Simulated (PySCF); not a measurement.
# H2O: NMR shifts at several levels of theory, part 2 of 2

PySCF 2.14.0. Atoms count from 0.

### Step 8. NMR shieldings: BP86/6-31G*

What the job is given:

```
{"job": {"kind": "nmr", "xc": "BP86", "basis": "6-31G*", "pop": false}, "charge": 0, "multiplicity": 1}
O      0.004291     0.378521    -0.002555
H     -0.768585    -0.189524    -0.011120
H      0.775774    -0.191535     0.001121
```

Level: GIAO BP86/6-31G* NMR shielding, non-relativistic, gas phase.

The log of the run:

```text
coarse grid: 2328 points
cycle   1  E = -76.3106466481  dE =  7.208e-02  |g| = 7.677e-01  |ddm| = 1.239e+00
cycle   2  E = -76.0982560699  dE =  2.124e-01  |g| = 1.291e+00  |ddm| = 1.455e+00
cycle   3  E = -76.4197700829  dE = -3.215e-01  |g| = 3.130e-02  |ddm| = 1.025e+00
cycle   4  E = -76.4199739538  dE = -2.039e-04  |g| = 5.920e-03  |ddm| = 2.891e-02
cycle   5  E = -76.4199804901  dE = -6.536e-06  |g| = 7.004e-04  |ddm| = 3.591e-03
final grid: 21952 points
cycle   6  E = -76.4063823841  dE = -6.382e-06  |g| = 8.136e-04  |ddm| = 5.572e-03
cycle   7  E = -76.4063824952  dE = -1.112e-07  |g| = 4.873e-04  |ddm| = 1.009e-03
cycle   8  E = -76.4063825184  dE = -2.311e-08  |g| = 3.200e-04  |ddm| = 4.908e-04
cycle   9  E = -76.4063825373  dE = -1.890e-08  |g| = 1.135e-05  |ddm| = 2.054e-04
cycle  10  E = -76.4063825373  dE = -2.815e-11  |g| = 2.613e-07  |ddm| = 7.581e-06
converged SCF energy = -76.4063825373

GIAO shielding tensors (ppm)
atom      isotropic    diamagn.    paramagn.     s11        s22        s33       span
  0 O      322.889     388.428     -65.539    296.892    322.080    349.696     52.804
  1 H       32.282      28.977       3.306     25.554     27.151     44.142     18.588
  2 H       32.281      28.975       3.307     25.553     27.151     44.140     18.587
```

Wall time 0.2 s (1 thread, shared host).

In short: δ O0 0.0, H1 0.07 ppm (means over like atoms).

### Step 9. NMR shieldings: OPBE/6-31G*

What the job is given:

```
{"job": {"kind": "nmr", "xc": "OPBE", "basis": "6-31G*", "pop": false}, "charge": 0, "multiplicity": 1}
O      0.004291     0.378521    -0.002555
H     -0.768585    -0.189524    -0.011120
H      0.775774    -0.191535     0.001121
```

Level: GIAO OPBE/6-31G* NMR shielding, non-relativistic, gas phase.

The log of the run:

```text
coarse grid: 2328 points
cycle   1  E = -76.2805560483  dE =  5.310e-02  |g| = 7.239e-01  |ddm| = 1.243e+00
cycle   2  E = -76.1126746181  dE =  1.679e-01  |g| = 1.162e+00  |ddm| = 1.412e+00
cycle   3  E = -76.3800845885  dE = -2.674e-01  |g| = 2.762e-02  |ddm| = 9.866e-01
cycle   4  E = -76.3802447203  dE = -1.601e-04  |g| = 5.114e-03  |ddm| = 2.587e-02
cycle   5  E = -76.3802496420  dE = -4.922e-06  |g| = 4.551e-04  |ddm| = 2.790e-03
final grid: 21952 points
cycle   6  E = -76.3703440296  dE =  6.343e-06  |g| = 1.172e-02  |ddm| = 1.734e-02
cycle   7  E = -76.3703036178  dE =  4.041e-05  |g| = 1.880e-02  |ddm| = 2.001e-02
cycle   8  E = -76.3703692173  dE = -6.560e-05  |g| = 1.075e-04  |ddm| = 1.252e-02
cycle   9  E = -76.3703692202  dE = -2.910e-09  |g| = 7.029e-06  |ddm| = 1.050e-04
cycle  10  E = -76.3703692202  dE = -9.507e-12  |g| = 4.793e-07  |ddm| = 3.843e-06
converged SCF energy = -76.3703692202

GIAO shielding tensors (ppm)
atom      isotropic    diamagn.    paramagn.     s11        s22        s33       span
  0 O      321.187     389.212     -68.025    294.660    320.554    348.348     53.688
  1 H       32.375      28.976       3.399     25.659     27.274     44.191     18.532
  2 H       32.373      28.974       3.400     25.658     27.274     44.189     18.531
```

It took 0.2 s on 1 thread, shared host.

Key values: δ O0 0.0, H1 0.02 ppm (means over like atoms).

### Step 10. Nuclear shieldings: KT2/6-31G*

What the job is given:

```
{"job": {"kind": "nmr", "xc": "KT2", "basis": "6-31G*", "pop": false}, "charge": 0, "multiplicity": 1}
O      0.004291     0.378521    -0.002555
H     -0.768585    -0.189524    -0.011120
H      0.775774    -0.191535     0.001121
```

Method: GIAO KT2/6-31G* NMR shielding, non-relativistic, gas phase.

The log of the run:

```text
coarse grid: 2328 points
cycle   1  E = -77.3451642488  dE =  7.618e-02  |g| = 7.820e-01  |ddm| = 1.248e+00
cycle   2  E = -77.1433102478  dE =  2.019e-01  |g| = 1.262e+00  |ddm| = 1.510e+00
cycle   3  E = -77.4621530173  dE = -3.188e-01  |g| = 2.312e-02  |ddm| = 1.060e+00
cycle   4  E = -77.4622818758  dE = -1.289e-04  |g| = 5.231e-03  |ddm| = 2.956e-02
cycle   5  E = -77.4622868400  dE = -4.964e-06  |g| = 7.373e-04  |ddm| = 2.702e-03
final grid: 21952 points
cycle   6  E = -77.4426465085  dE = -9.854e-06  |g| = 5.864e-03  |ddm| = 1.300e-02
cycle   7  E = -77.4426363438  dE =  1.016e-05  |g| = 9.404e-03  |ddm| = 9.740e-03
cycle   8  E = -77.4426527099  dE = -1.637e-05  |g| = 1.187e-04  |ddm| = 6.244e-03
cycle   9  E = -77.4426527132  dE = -3.344e-09  |g| = 8.333e-06  |ddm| = 1.121e-04
cycle  10  E = -77.4426527132  dE = -1.330e-11  |g| = 3.945e-07  |ddm| = 4.451e-06
converged SCF energy = -77.4426527132

GIAO shielding tensors (ppm)
atom      isotropic    diamagn.    paramagn.     s11        s22        s33       span
  0 O      320.192     389.264     -69.072    295.402    320.588    344.586     49.184
  1 H       32.341      28.933       3.408     25.649     27.396     43.978     18.328
  2 H       32.340      28.931       3.409     25.649     27.396     43.976     18.327
```

Run time: 0.2 s. Hardware: 1 thread, shared host.

Key values: δ O0 0.0, H1 0.04 ppm (means over like atoms).

### Step 11. NMR shieldings: KT3/6-31G*

What the job is given:

```
{"job": {"kind": "nmr", "xc": "KT3", "basis": "6-31G*", "pop": false}, "charge": 0, "multiplicity": 1}
O      0.004291     0.378521    -0.002555
H     -0.768585    -0.189524    -0.011120
H      0.775774    -0.191535     0.001121
```

Level: GIAO KT3/6-31G* NMR shielding, non-relativistic, gas phase.

The log of the run:

```text
coarse grid: 2328 points
cycle   1  E = -77.2737950155  dE =  7.308e-02  |g| = 7.821e-01  |ddm| = 1.257e+00
cycle   2  E = -77.0629475247  dE =  2.108e-01  |g| = 1.270e+00  |ddm| = 1.613e+00
cycle   3  E = -77.3917381642  dE = -3.288e-01  |g| = 2.429e-02  |ddm| = 1.158e+00
cycle   4  E = -77.3918793106  dE = -1.411e-04  |g| = 4.849e-03  |ddm| = 3.094e-02
cycle   5  E = -77.3918837407  dE = -4.430e-06  |g| = 5.490e-04  |ddm| = 2.529e-03
final grid: 21952 points
cycle   6  E = -77.3741669873  dE = -2.733e-06  |g| = 9.915e-03  |ddm| = 1.742e-02
cycle   7  E = -77.3741374690  dE =  2.952e-05  |g| = 1.593e-02  |ddm| = 1.723e-02
cycle   8  E = -77.3741851008  dE = -4.763e-05  |g| = 1.170e-04  |ddm| = 1.092e-02
cycle   9  E = -77.3741851041  dE = -3.348e-09  |g| = 1.022e-05  |ddm| = 1.213e-04
cycle  10  E = -77.3741851042  dE = -2.014e-11  |g| = 2.955e-07  |ddm| = 5.464e-06
converged SCF energy = -77.3741851042

GIAO shielding tensors (ppm)
atom      isotropic    diamagn.    paramagn.     s11        s22        s33       span
  0 O      316.063     389.099     -73.036    290.700    316.362    341.128     50.428
  1 H       32.524      29.054       3.470     25.900     27.743     43.929     18.029
  2 H       32.523      29.052       3.471     25.900     27.743     43.927     18.028
```

It took 0.2 s on 1 thread, shared host.

In short: δ O0 0.0, H1 0.04 ppm (means over like atoms).

### Step 12. Shielding tensors: B97-D/6-31G*

What the job is given:

```
{"job": {"kind": "nmr", "xc": "B97-D", "basis": "6-31G*", "pop": false}, "charge": 0, "multiplicity": 1}
O      0.004291     0.378521    -0.002555
H     -0.768585    -0.189524    -0.011120
H      0.775774    -0.191535     0.001121
```

Level: GIAO B97-D/6-31G* NMR shielding, non-relativistic, gas phase.

The log of the run:

```text
coarse grid: 2328 points
cycle   1  E = -76.2589347438  dE =  7.167e-02  |g| = 7.740e-01  |ddm| = 1.247e+00
cycle   2  E = -76.0522800798  dE =  2.067e-01  |g| = 1.273e+00  |ddm| = 1.509e+00
cycle   3  E = -76.3718514008  dE = -3.196e-01  |g| = 2.818e-02  |ddm| = 1.068e+00
cycle   4  E = -76.3720184379  dE = -1.670e-04  |g| = 5.588e-03  |ddm| = 2.743e-02
cycle   5  E = -76.3720242934  dE = -5.856e-06  |g| = 4.913e-04  |ddm| = 3.057e-03
final grid: 21952 points
cycle   6  E = -76.3655931457  dE = -3.634e-06  |g| = 6.566e-04  |ddm| = 5.717e-03
cycle   7  E = -76.3655930911  dE =  5.455e-08  |g| = 8.704e-04  |ddm| = 9.503e-04
cycle   8  E = -76.3655932247  dE = -1.336e-07  |g| = 1.185e-04  |ddm| = 6.323e-04
cycle   9  E = -76.3655932275  dE = -2.838e-09  |g| = 1.086e-06  |ddm| = 8.730e-05
cycle  10  E = -76.3655932275  dE = -1.990e-13  |g| = 2.310e-07  |ddm| = 8.378e-07
converged SCF energy = -76.3655932275

GIAO shielding tensors (ppm)
atom      isotropic    diamagn.    paramagn.     s11        s22        s33       span
  0 O      320.216     388.699     -68.483    293.878    319.050    347.720     53.843
  1 H       32.340      29.004       3.336     25.649     27.318     44.052     18.403
  2 H       32.339      29.002       3.337     25.648     27.318     44.050     18.402
```

It took 0.2 s on 1 thread, shared host.

This run: δ O0 0.0, H1 0.19 ppm (means over like atoms).

### Step 13. Shielding tensors: B3LYP/6-31G*

What the job is given:

```
{"job": {"kind": "nmr", "xc": "B3LYP", "basis": "6-31G*", "pop": false}, "charge": 0, "multiplicity": 1}
O      0.004291     0.378521    -0.002555
H     -0.768585    -0.189524    -0.011120
H      0.775774    -0.191535     0.001121
```

With the program's defaults for keys left out, this is: GIAO B3LYP/6-31G* NMR shielding, non-relativistic, gas phase.

The log of the run:

```text
coarse grid: 2328 points
cycle   1  E = -76.3261197057  dE =  2.710e-02  |g| = 7.022e-01  |ddm| = 1.225e+00
cycle   2  E = -76.2407201780  dE =  8.540e-02  |g| = 9.781e-01  |ddm| = 1.114e+00
cycle   3  E = -76.4178053618  dE = -1.771e-01  |g| = 2.281e-02  |ddm| = 6.888e-01
cycle   4  E = -76.4179046842  dE = -9.932e-05  |g| = 3.247e-03  |ddm| = 1.497e-02
cycle   5  E = -76.4179066929  dE = -2.009e-06  |g| = 2.795e-04  |ddm| = 1.880e-03
final grid: 21952 points
cycle   6  E = -76.4066409895  dE = -4.981e-06  |g| = 2.222e-03  |ddm| = 4.346e-03
cycle   7  E = -76.4066401921  dE =  7.974e-07  |g| = 3.115e-03  |ddm| = 3.412e-03
cycle   8  E = -76.4066419181  dE = -1.726e-06  |g| = 4.702e-05  |ddm| = 1.891e-03
cycle   9  E = -76.4066419186  dE = -4.595e-10  |g| = 1.194e-05  |ddm| = 3.987e-05
converged SCF energy = -76.4066419186

GIAO shielding tensors (ppm)
atom      isotropic    diamagn.    paramagn.     s11        s22        s33       span
  0 O      323.145     388.840     -65.695    297.985    321.328    350.123     52.137
  1 H       32.145      28.885       3.260     25.377     26.966     44.091     18.714
  2 H       32.144      28.883       3.261     25.376     26.965     44.089     18.713
```

Wall time 0.2 s (1 thread, shared host).

This run: δ O0 0.0, H1 0.36 ppm (means over like atoms).

### Step 14. Comparing the runs: NMR shifts

Isotropic shieldings (ppm), means over like atoms, with basis size and wall time:

```csv
run,H1,O0,functions,time
X3LYP/6-31G,32.85,318.4,13,0.2 s
PW91/6-31G,32.96,315.9,13,0.2 s
HF/6-31G*,31.63,328.9,18,0.1 s
LDA/6-31G*,31.76,331.0,18,0.1 s
PBE/6-31G*,32.30,322.6,18,0.2 s
BLYP/6-31G*,32.41,319.5,18,0.2 s
BP86/6-31G*,32.28,322.9,18,0.2 s
OPBE/6-31G*,32.37,321.2,18,0.2 s
KT2/6-31G*,32.34,320.2,18,0.2 s
KT3/6-31G*,32.52,316.1,18,0.2 s
B97-D/6-31G*,32.34,320.2,18,0.2 s
B3LYP/6-31G*,32.14,323.1,18,0.2 s
```

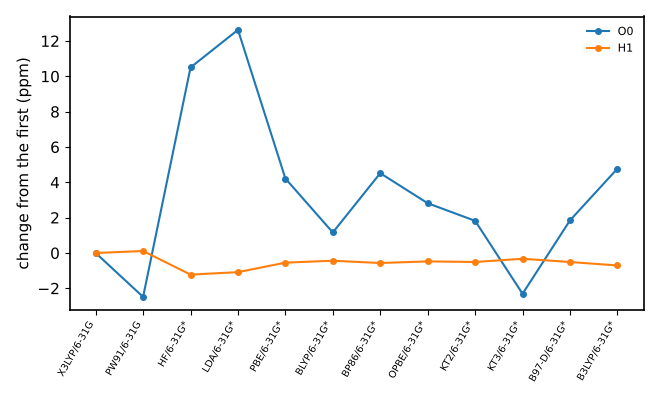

How the tabulated atoms move from run to run.

### Step 15. Outcome

This closing draws on all 2 parts.

| quantity | value |
| --- | --- |
| ¹H shifts against TMS (X3LYP/6-31G, means over atoms taken as alike) | 0.30 ppm |
| shieldings of O (X3LYP/6-31G) | O0 318.4 ppm |
| range of the shielding of O0 | 315.9 to 331.0 ppm |

**Reading.** Single values in the summary come from the first run of each kind that ended normally (X3LYP/6-31G), which need not be the best level. At X3LYP/6-31G: Shielding is most anisotropic at O0 (span 48 ppm, paramagnetic term -69 ppm). Across the 12 runs the shielding of O0 moves most, between 315.9 (PW91/6-31G) and 331.0 ppm (LDA/6-31G*).
